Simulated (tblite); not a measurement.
## Frequency calculation, with input and output: C4H8BFNO2

- system: C4H8BFNO2, multiplicity 2, SMILES C[N]B1OCC(F)CO1
- method: GFN2-xTB harmonic vibrations, gas phase (tblite 0.8.0)

It belongs to a series of runs on one base structure; here: H removed from N.

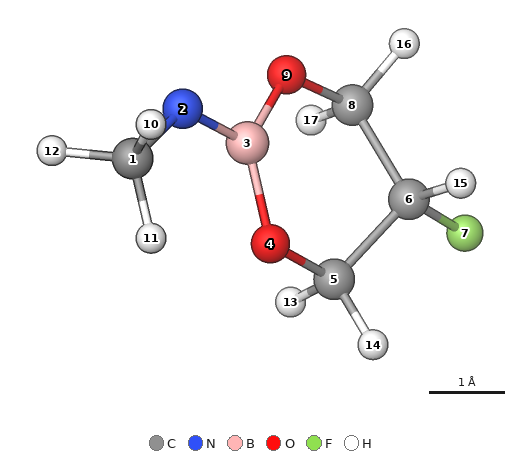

Figure 1. The structure (ball-and-stick view, seen at a tilt; atoms are numbered from 1 in the order of the input). Bond lengths as drawn: B–N 1.40 Å, B–O 1.37 to 1.39 Å, C–C 1.53 Å, C–F 1.38 Å, C–H 1.10 Å, C–N 1.39 Å and C–O 1.40 Å.

**Input**
```
{"job": {"kind": "ir", "xc": "GFN2-xTB", "basis": "xTB"}, "charge": 0, "multiplicity": 2}
C      3.152052    -0.156190     0.219218
N      1.988924    -0.693530     0.761365
B      0.642162    -0.420630     0.513771
O      0.312872     0.550309    -0.424328
C     -1.036023     0.819403    -0.696713
C     -1.907580     0.553434     0.532410
F     -3.235283     0.716149     0.205099
C     -1.665775    -0.877020     1.020852
O     -0.300494    -1.118529     1.224304
H      3.788197     0.227703     1.026462
H      2.952608     0.655524    -0.494012
H      3.720205    -0.943793    -0.292187
H     -1.383875     0.187118    -1.525762
H     -1.112037     1.869338    -1.001962
H     -1.679285     1.275774     1.325979
H     -2.181591    -1.053716     1.971416
H     -2.062073    -1.579314     0.273639
```

The first line tells a small driver script what to run in tblite; the rest is the geometry in Å.

Command:
```bash
OMP_NUM_THREADS=1 python <driver script> task.json out
```

**Log**
```
mode    cm-1     km/mol
  1      64.8      6.92
  2      69.0      0.92
  3      97.3     18.22
  4     117.3      8.07
  5     135.9      2.31
  6     206.1      4.97
  7     299.4     16.12
  8     352.2      8.72
  9     394.4      1.12
 10     447.3      1.52
 11     479.6      4.31
 12     510.3    110.38
 13     614.3      5.77
 14     728.6      0.77
 15     906.8      0.46
 16     915.1      5.53
 17     967.0     10.81
 18    1018.8    180.24
 19    1039.9      4.54
 20    1063.3     54.84
 21    1068.6     74.58
 22    1102.7     55.18
 23    1110.6     41.98
 24    1121.8     91.08
 25    1166.2      9.80
 26    1175.1    220.71
 27    1220.6     10.16
 28    1256.9      9.42
 29    1283.2     25.28
 30    1306.7     14.32
 31    1332.9      1.26
 32    1348.1      7.13
 33    1374.6     20.19
 34    1391.0     25.59
 35    1430.7     63.76
 36    1467.3      5.47
 37    1477.3      3.24
 38    2861.0     15.68
 39    2871.3     13.41
 40    2882.0      6.55
 41    2885.8     39.68
 42    2905.0      9.94
 43    2927.0     56.07
 44    2929.5     28.02
 45    2931.9     23.78
```

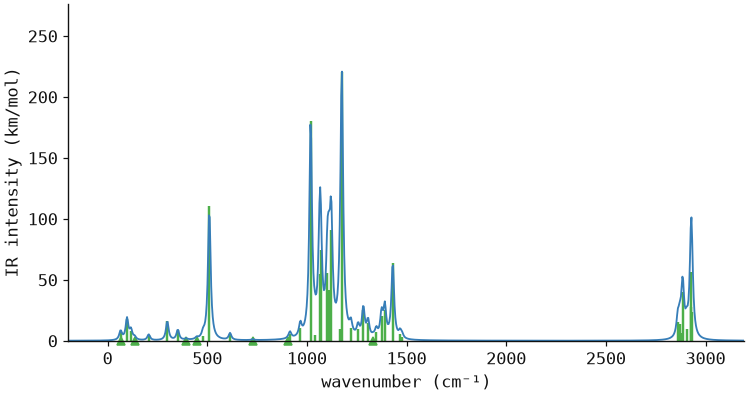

Figure 2. Harmonic infrared spectrum, unscaled: sticks (degenerate modes added up, dark ones marked on the axis) with a Lorentzian envelope of 16 cm⁻¹ full width, scaled to the tallest stick. 45 modes from 65 to 2932 cm⁻¹, none imaginary. The strongest line is at 1175 cm⁻¹ (221 km/mol).

**Summary**

```json
{"quantity": "outcome", "value": "converged"}
{"quantity": "total energy", "value": "−807.8680 eV"}
{"quantity": "zero-point energy", "value": "78.9920 kcal/mol"}
{"quantity": "hardware", "value": "1 CPU thread, shared host"}
{"quantity": "wall time", "value": "0.6 s"}
{"quantity": "peak memory", "value": "0.18 GiB"}
```

Hardware used: one thread of Intel Xeon Platinum 8581C. The machine was shared with other jobs.
